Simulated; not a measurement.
**Run report: MoHCl$_{3}$F$_{3}$, molecular dynamics (part 1 of 3)**

System: MoHCl$_{3}$F$_{3}$, multiplicity 2.
Method: UKS PBE/def2-SVP.

It belongs to a series of runs on one base structure; here: dynamics from the highest image of the converged band. Figures and captions count atoms from 1; the log counts them from 0 in places.

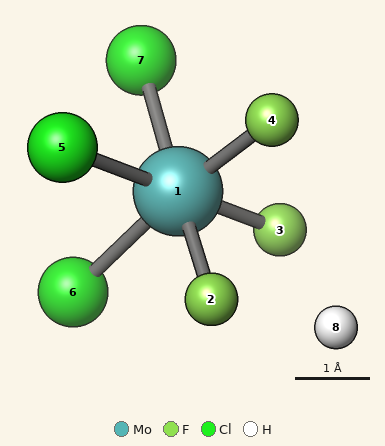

Figure 1. The starting structure (ball-and-stick view, seen at a tilt; atoms are numbered from 1 in the order of the input). Sticks mark near contacts. Bond lengths as drawn: Cl–Mo 2.29 to 2.30 Å and F–Mo 1.86 to 1.90 Å.

Input:
```yaml
crystal:
  periodic: [false, false, false]
  atoms:
    - { symbol: Mo, position_ang: [-0.120318, -0.120005, 0.004718] }
    - { symbol: F, position_ang: [-0.384548, -0.383516, 1.865093] }
    - { symbol: F, position_ang: [1.707762, -0.092459, 0.366094] }
    - { symbol: F, position_ang: [-0.093229, 1.708206, 0.365354] }
    - { symbol: Cl, position_ang: [-2.401685, -0.027993, -0.247614] }
    - { symbol: Cl, position_ang: [-0.027796, -2.40144, -0.246627] }
    - { symbol: Cl, position_ang: [0.233255, 0.232878, -2.227064] }
    - { symbol: H, position_ang: [0.546558, 0.544328, 3.070048] }
magnetization:
  spin_polarized: true
  initial_magnetization: 1
basis:
  gaussian: { orbitals: def2-SVP }
hamiltonian:
  xc: pbe
md:
  timestep: 0.5
  n_steps: 200
  ensemble: nve
  temperature: 300.0
  initial_velocities: maxwell_boltzmann
  seed: 11805
```

Machine: 4 threads of Intel Xeon (Granite Rapids), 32 GiB of memory available, shared host.

Launched with:
```bash
dft run input.yaml --threads 4 --pin off --max-ram 5120MiB --backend cpu --events-out ev --progress --plain --runs-dir out
```

What the program printed:
```
Engine: dft, x86_64-unknown-linux-gnu
Functional definition: PBE
  parameter kappa = 0.804
  parameter beta = 0.06672455060314922
  exchange = pbe_x(kappa = kappa, mu = beta*pi^2/3)
  correlation = pbe_c(beta = beta)
1390 factors; their error is unknown
mean field evaluation 1: about -47547.4470 eV, gradient 4.3e1 eV
mean field evaluation 2: about -47255.2102 eV, gradient 2.5e2 eV
mean field evaluation 4: about -47549.4551 eV, gradient 3.1e1 eV
mean field evaluation 8: about -47554.0154 eV, gradient 3.1e0 eV
mean field evaluation 16: about -47554.0143 eV, gradient 5.0e-2 eV
mean field evaluation 32: about -47553.8594 eV, gradient 4.8e0 eV
mean field -47554.01432997 eV, -1747.5777933577 hartree, gradient 5.0e-5 eV, S^2 0.756764; 3 other end points of the search recorded, 0 dependent functions left out
the calculation of the forces begins
reference -47554.01440398 eV, -1747.5777960775 hartree; 47, 46 occupied and 85, 86 virtual orbitals, 1390 factors
md step     0: t =     0.00 fs  T =   300.0 K  F+E_penalty+E_count = -47554.01432997 eV  E_kin = 0.232668 eV  conserved = -47553.78166197 eV  (94 SCF iters)
these checks for a lower state are left out or cut short: starts, cluster_reference, orbital_swaps, neighbouring_geometries, increment
1390 factors; their error is unknown
mean field -47554.01413541 eV, -1747.5777862077 hartree, gradient 9.4e-6 eV, S^2 0.756900; 0 other end points of the search recorded, 0 dependent functions left out
the calculation of the forces begins
reference -47554.01420941 eV, -1747.5777889273 hartree; 47, 46 occupied and 85, 86 virtual orbitals, 1390 factors
md step     1: t =     0.50 fs  T =   299.7 K  F+E_penalty+E_count = -47554.01413541 eV  E_kin = 0.232474 eV  conserved = -47553.78166180 eV  (42 SCF iters)
[... from here on the SCF iterations and repeated set-up lines of each step are left out, up to the last step ...]
md step     2: t =     1.00 fs  T =   299.0 K  F+E_penalty+E_count = -47554.01355544 eV  E_kin = 0.231894 eV  conserved = -47553.78166139 eV  (42 SCF iters)
md step     3: t =     1.50 fs  T =   297.8 K  F+E_penalty+E_count = -47554.01259610 eV  E_kin = 0.230936 eV  conserved = -47553.78166026 eV  (42 SCF iters)
md step     4: t =     2.00 fs  T =   296.1 K  F+E_penalty+E_count = -47554.01126889 eV  E_kin = 0.229609 eV  conserved = -47553.78165944 eV  (42 SCF iters)
md step     5: t =     2.50 fs  T =   293.9 K  F+E_penalty+E_count = -47554.00958752 eV  E_kin = 0.227929 eV  conserved = -47553.78165830 eV  (42 SCF iters)
md step     6: t =     3.00 fs  T =   291.3 K  F+E_penalty+E_count = -47554.00757016 eV  E_kin = 0.225913 eV  conserved = -47553.78165694 eV  (42 SCF iters)
md step     7: t =     3.50 fs  T =   288.3 K  F+E_penalty+E_count = -47554.00523849 eV  E_kin = 0.223583 eV  conserved = -47553.78165537 eV  (42 SCF iters)
md step     8: t =     4.00 fs  T =   284.9 K  F+E_penalty+E_count = -47554.00261762 eV  E_kin = 0.220964 eV  conserved = -47553.78165359 eV  (42 SCF iters)
md step     9: t =     4.50 fs  T =   281.2 K  F+E_penalty+E_count = -47553.99973587 eV  E_kin = 0.218084 eV  conserved = -47553.78165151 eV  (42 SCF iters)
md step    10: t =     5.00 fs  T =   277.2 K  F+E_penalty+E_count = -47553.99662468 eV  E_kin = 0.214976 eV  conserved = -47553.78164902 eV  (36 SCF iters)
md step    11: t =     5.50 fs  T =   272.9 K  F+E_penalty+E_count = -47553.99331954 eV  E_kin = 0.211673 eV  conserved = -47553.78164704 eV  (36 SCF iters)
md step    12: t =     6.00 fs  T =   268.5 K  F+E_penalty+E_count = -47553.98985692 eV  E_kin = 0.208212 eV  conserved = -47553.78164450 eV  (36 SCF iters)
md step    13: t =     6.50 fs  T =   263.9 K  F+E_penalty+E_count = -47553.98627760 eV  E_kin = 0.204636 eV  conserved = -47553.78164173 eV  (36 SCF iters)
md step    14: t =     7.00 fs  T =   259.1 K  F+E_penalty+E_count = -47553.98262505 eV  E_kin = 0.200986 eV  conserved = -47553.78163881 eV  (36 SCF iters)
md step    15: t =     7.50 fs  T =   254.4 K  F+E_penalty+E_count = -47553.97894557 eV  E_kin = 0.197310 eV  conserved = -47553.78163553 eV  (36 SCF iters)
md step    16: t =     8.00 fs  T =   249.7 K  F+E_penalty+E_count = -47553.97528930 eV  E_kin = 0.193657 eV  conserved = -47553.78163216 eV  (36 SCF iters)
md step    17: t =     8.50 fs  T =   245.1 K  F+E_penalty+E_count = -47553.97170964 eV  E_kin = 0.190081 eV  conserved = -47553.78162851 eV  (36 SCF iters)
md step    18: t =     9.00 fs  T =   240.7 K  F+E_penalty+E_count = -47553.96826466 eV  E_kin = 0.186640 eV  conserved = -47553.78162461 eV  (36 SCF iters)
md step    19: t =     9.50 fs  T =   236.5 K  F+E_penalty+E_count = -47553.96501739 eV  E_kin = 0.183397 eV  conserved = -47553.78162021 eV  (36 SCF iters)
md step    20: t =    10.00 fs  T =   232.6 K  F+E_penalty+E_count = -47553.96203767 eV  E_kin = 0.180422 eV  conserved = -47553.78161527 eV  (37 SCF iters)
md step    21: t =    10.50 fs  T =   229.2 K  F+E_penalty+E_count = -47553.95940335 eV  E_kin = 0.177794 eV  conserved = -47553.78160954 eV  (37 SCF iters)
md step    22: t =    11.00 fs  T =   226.4 K  F+E_penalty+E_count = -47553.95720319 eV  E_kin = 0.175600 eV  conserved = -47553.78160305 eV  (37 SCF iters)
md step    23: t =    11.50 fs  T =   224.3 K  F+E_penalty+E_count = -47553.95553880 eV  E_kin = 0.173944 eV  conserved = -47553.78159495 eV  (37 SCF iters)
md step    24: t =    12.00 fs  T =   223.0 K  F+E_penalty+E_count = -47553.95453116 eV  E_kin = 0.172945 eV  conserved = -47553.78158577 eV  (38 SCF iters)
md step    25: t =    12.50 fs  T =   222.7 K  F+E_penalty+E_count = -47553.95432356 eV  E_kin = 0.172749 eV  conserved = -47553.78157462 eV  (37 SCF iters)
md step    26: t =    13.00 fs  T =   223.7 K  F+E_penalty+E_count = -47553.95509093 eV  E_kin = 0.173530 eV  conserved = -47553.78156070 eV  (38 SCF iters)
md step    27: t =    13.50 fs  T =   226.3 K  F+E_penalty+E_count = -47553.95705069 eV  E_kin = 0.175507 eV  conserved = -47553.78154345 eV  (39 SCF iters)
md step    28: t =    14.00 fs  T =   230.7 K  F+E_penalty+E_count = -47553.96047569 eV  E_kin = 0.178955 eV  conserved = -47553.78152092 eV  (38 SCF iters)
md step    29: t =    14.50 fs  T =   237.5 K  F+E_penalty+E_count = -47553.96571641 eV  E_kin = 0.184225 eV  conserved = -47553.78149150 eV  (43 SCF iters)
md step    30: t =    15.00 fs  T =   247.3 K  F+E_penalty+E_count = -47553.97322819 eV  E_kin = 0.191776 eV  conserved = -47553.78145260 eV  (43 SCF iters)
md step    31: t =    15.50 fs  T =   260.7 K  F+E_penalty+E_count = -47553.98361128 eV  E_kin = 0.202211 eV  conserved = -47553.78140017 eV  (43 SCF iters)
md step    32: t =    16.00 fs  T =   278.9 K  F+E_penalty+E_count = -47553.99766997 eV  E_kin = 0.216340 eV  conserved = -47553.78132953 eV  (44 SCF iters)
md step    33: t =    16.50 fs  T =   303.3 K  F+E_penalty+E_count = -47554.01649420 eV  E_kin = 0.235262 eV  conserved = -47553.78123231 eV  (46 SCF iters)
md step    34: t =    17.00 fs  T =   335.9 K  F+E_penalty+E_count = -47554.04158413 eV  E_kin = 0.260488 eV  conserved = -47553.78109651 eV  (47 SCF iters)
md step    35: t =    17.50 fs  T =   379.2 K  F+E_penalty+E_count = -47554.07503296 eV  E_kin = 0.294129 eV  conserved = -47553.78090442 eV  (47 SCF iters)
md step    36: t =    18.00 fs  T =   437.3 K  F+E_penalty+E_count = -47554.11980156 eV  E_kin = 0.339172 eV  conserved = -47553.78062935 eV  (47 SCF iters)
md step    37: t =    18.50 fs  T =   515.6 K  F+E_penalty+E_count = -47554.18013299 eV  E_kin = 0.399902 eV  conserved = -47553.78023120 eV  (47 SCF iters)
md step    38: t =    19.00 fs  T =   622.2 K  F+E_penalty+E_count = -47554.26217291 eV  E_kin = 0.482519 eV  conserved = -47553.77965419 eV  (51 SCF iters)
md step    39: t =    19.50 fs  T =   768.5 K  F+E_penalty+E_count = -47554.37483916 eV  E_kin = 0.596003 eV  conserved = -47553.77883581 eV  (53 SCF iters)
md step    40: t =    20.00 fs  T =   970.9 K  F+E_penalty+E_count = -47554.53078399 eV  E_kin = 0.752990 eV  conserved = -47553.77779439 eV  (58 SCF iters)
md step    41: t =    20.50 fs  T =  1249.2 K  F+E_penalty+E_count = -47554.74596806 eV  E_kin = 0.968821 eV  conserved = -47553.77714690 eV  (68 SCF iters)
md step    42: t =    21.00 fs  T =  1612.1 K  F+E_penalty+E_count = -47555.03001908 eV  E_kin = 1.250279 eV  conserved = -47553.77974053 eV  (257 SCF iters)
md step    43: t =    21.50 fs  T =  2014.0 K  F+E_penalty+E_count = -47555.35082835 eV  E_kin = 1.561963 eV  conserved = -47553.78886564 eV  (82 SCF iters)
md step    44: t =    22.00 fs  T =  2303.1 K  F+E_penalty+E_count = -47555.59175048 eV  E_kin = 1.786164 eV  conserved = -47553.80558678 eV  (107 SCF iters)
md step    45: t =    22.50 fs  T =  2207.8 K  F+E_penalty+E_count = -47555.53853971 eV  E_kin = 1.712256 eV  conserved = -47553.82628334 eV  (114 SCF iters)
md step    46: t =    23.00 fs  T =  1509.7 K  F+E_penalty+E_count = -47554.98811360 eV  E_kin = 1.170844 eV  conserved = -47553.81726987 eV  (146 SCF iters)
md step    47: t =    23.50 fs  T =   640.0 K  F+E_penalty+E_count = -47554.25618442 eV  E_kin = 0.496349 eV  conserved = -47553.75983506 eV  (109 SCF iters)
md step    48: t =    24.00 fs  T =   672.8 K  F+E_penalty+E_count = -47554.28177553 eV  E_kin = 0.521824 eV  conserved = -47553.75995186 eV  (80 SCF iters)
md step    49: t =    24.50 fs  T =  1604.6 K  F+E_penalty+E_count = -47555.07272342 eV  E_kin = 1.244428 eV  conserved = -47553.82829547 eV  (80 SCF iters)
md step    50: t =    25.00 fs  T =  2358.8 K  F+E_penalty+E_count = -47555.66664037 eV  E_kin = 1.829397 eV  conserved = -47553.83724356 eV  (79 SCF iters)
md step    51: t =    25.50 fs  T =  2506.6 K  F+E_penalty+E_count = -47555.76086204 eV  E_kin = 1.944003 eV  conserved = -47553.81685936 eV  (115 SCF iters)
md step    52: t =    26.00 fs  T =  2261.5 K  F+E_penalty+E_count = -47555.55475944 eV  E_kin = 1.753955 eV  conserved = -47553.80080402 eV  (124 SCF iters)
md step    53: t =    26.50 fs  T =  1885.5 K  F+E_penalty+E_count = -47555.25491737 eV  E_kin = 1.462340 eV  conserved = -47553.79257692 eV  (118 SCF iters)
md step    54: t =    27.00 fs  T =  1524.1 K  F+E_penalty+E_count = -47554.97159005 eV  E_kin = 1.182004 eV  conserved = -47553.78958591 eV  (77 SCF iters)
md step    55: t =    27.50 fs  T =  1229.3 K  F+E_penalty+E_count = -47554.74289886 eV  E_kin = 0.953375 eV  conserved = -47553.78952405 eV  (66 SCF iters)
md step    56: t =    28.00 fs  T =  1003.4 K  F+E_penalty+E_count = -47554.56841791 eV  E_kin = 0.778184 eV  conserved = -47553.79023368 eV  (54 SCF iters)
md step    57: t =    28.50 fs  T =   832.9 K  F+E_penalty+E_count = -47554.43685160 eV  E_kin = 0.645974 eV  conserved = -47553.79087770 eV  (51 SCF iters)
md step    58: t =    29.00 fs  T =   704.7 K  F+E_penalty+E_count = -47554.33785268 eV  E_kin = 0.546525 eV  conserved = -47553.79132758 eV  (53 SCF iters)
md step    59: t =    29.50 fs  T =   609.3 K  F+E_penalty+E_count = -47554.26412100 eV  E_kin = 0.472510 eV  conserved = -47553.79161055 eV  (50 SCF iters)
md step    60: t =    30.00 fs  T =   540.6 K  F+E_penalty+E_count = -47554.21102441 eV  E_kin = 0.419258 eV  conserved = -47553.79176631 eV  (52 SCF iters)
md step    61: t =    30.50 fs  T =   495.3 K  F+E_penalty+E_count = -47554.17598676 eV  E_kin = 0.384165 eV  conserved = -47553.79182219 eV  (50 SCF iters)
md step    62: t =    31.00 fs  T =   472.3 K  F+E_penalty+E_count = -47554.15806431 eV  E_kin = 0.366273 eV  conserved = -47553.79179094 eV  (50 SCF iters)
md step    63: t =    31.50 fs  T =   472.0 K  F+E_penalty+E_count = -47554.15774800 eV  E_kin = 0.366076 eV  conserved = -47553.79167175 eV  (51 SCF iters)
md step    64: t =    32.00 fs  T =   497.1 K  F+E_penalty+E_count = -47554.17697734 eV  E_kin = 0.385527 eV  conserved = -47553.79145001 eV  (49 SCF iters)
md step    65: t =    32.50 fs  T =   552.2 K  F+E_penalty+E_count = -47554.21937088 eV  E_kin = 0.428276 eV  conserved = -47553.79109492 eV  (56 SCF iters)
md step    66: t =    33.00 fs  T =   644.9 K  F+E_penalty+E_count = -47554.29070649 eV  E_kin = 0.500149 eV  conserved = -47553.79055778 eV  (56 SCF iters)
md step    67: t =    33.50 fs  T =   786.4 K  F+E_penalty+E_count = -47554.39967149 eV  E_kin = 0.609884 eV  conserved = -47553.78978704 eV  (59 SCF iters)
md step    68: t =    34.00 fs  T =   992.5 K  F+E_penalty+E_count = -47554.55860734 eV  E_kin = 0.769757 eV  conserved = -47553.78885016 eV  (58 SCF iters)
md step    69: t =    34.50 fs  T =  1281.5 K  F+E_penalty+E_count = -47554.78231440 eV  E_kin = 0.993891 eV  conserved = -47553.78842301 eV  (69 SCF iters)
md step    70: t =    35.00 fs  T =  1662.3 K  F+E_penalty+E_count = -47555.07906392 eV  E_kin = 1.289194 eV  conserved = -47553.78986952 eV  (87 SCF iters)
md step    71: t =    35.50 fs  T =  2114.2 K  F+E_penalty+E_count = -47555.43365979 eV  E_kin = 1.639697 eV  conserved = -47553.79396328 eV  (89 SCF iters)
md step    72: t =    36.00 fs  T =  2564.5 K  F+E_penalty+E_count = -47555.79171549 eV  E_kin = 1.988888 eV  conserved = -47553.80282792 eV  (81 SCF iters)
md step    73: t =    36.50 fs  T =  2851.6 K  F+E_penalty+E_count = -47556.03142498 eV  E_kin = 2.211612 eV  conserved = -47553.81981272 eV  (73 SCF iters)
md step    74: t =    37.00 fs  T =  2700.3 K  F+E_penalty+E_count = -47555.93467621 eV  E_kin = 2.094244 eV  conserved = -47553.84043190 eV  (79 SCF iters)
md step    75: t =    37.50 fs  T =  1910.6 K  F+E_penalty+E_count = -47555.30838177 eV  E_kin = 1.481746 eV  conserved = -47553.82663529 eV  (80 SCF iters)
md step    76: t =    38.00 fs  T =   994.9 K  F+E_penalty+E_count = -47554.52521690 eV  E_kin = 0.771641 eV  conserved = -47553.75357630 eV  (69 SCF iters)
md step    77: t =    38.50 fs  T =  1058.0 K  F+E_penalty+E_count = -47554.58417146 eV  E_kin = 0.820564 eV  conserved = -47553.76360776 eV  (69 SCF iters)
md step    78: t =    39.00 fs  T =  1977.7 K  F+E_penalty+E_count = -47555.36540126 eV  E_kin = 1.533799 eV  conserved = -47553.83160258 eV  (78 SCF iters)
md step    79: t =    39.50 fs  T =  2658.1 K  F+E_penalty+E_count = -47555.89709354 eV  E_kin = 2.061549 eV  conserved = -47553.83554461 eV  (66 SCF iters)
md step    80: t =    40.00 fs  T =  2743.2 K  F+E_penalty+E_count = -47555.94206858 eV  E_kin = 2.127509 eV  conserved = -47553.81455917 eV  (65 SCF iters)
md step    81: t =    40.50 fs  T =  2466.6 K  F+E_penalty+E_count = -47555.71274660 eV  E_kin = 1.912962 eV  conserved = -47553.79978452 eV  (59 SCF iters)
md step    82: t =    41.00 fs  T =  2071.5 K  F+E_penalty+E_count = -47555.39947526 eV  E_kin = 1.606536 eV  conserved = -47553.79293879 eV  (63 SCF iters)
md step    83: t =    41.50 fs  T =  1683.5 K  F+E_penalty+E_count = -47555.09608763 eV  E_kin = 1.305644 eV  conserved = -47553.79044352 eV  (58 SCF iters)
md step    84: t =    42.00 fs  T =  1350.2 K  F+E_penalty+E_count = -47554.83701628 eV  E_kin = 1.047158 eV  conserved = -47553.78985820 eV  (54 SCF iters)
md step    85: t =    42.50 fs  T =  1082.7 K  F+E_penalty+E_count = -47554.62969731 eV  E_kin = 0.839710 eV  conserved = -47553.78998774 eV  (53 SCF iters)
md step    86: t =    43.00 fs  T =   878.1 K  F+E_penalty+E_count = -47554.47137304 eV  E_kin = 0.681049 eV  conserved = -47553.79032391 eV  (53 SCF iters)
md step    87: t =    43.50 fs  T =   729.4 K  F+E_penalty+E_count = -47554.35640364 eV  E_kin = 0.565730 eV  conserved = -47553.79067394 eV  (53 SCF iters)
md step    88: t =    44.00 fs  T =   629.3 K  F+E_penalty+E_count = -47554.27905729 eV  E_kin = 0.488079 eV  conserved = -47553.79097826 eV  (54 SCF iters)
md step    89: t =    44.50 fs  T =   571.4 K  F+E_penalty+E_count = -47554.23437453 eV  E_kin = 0.443146 eV  conserved = -47553.79122823 eV  (50 SCF iters)
```

The PBE/def2-SVP dynamics run behind this (8 atoms in its input) took 7.1 min of wall time on 4 threads of Intel Xeon 6975P-C (Granite Rapids). The machine was shared, and the program was a development build.
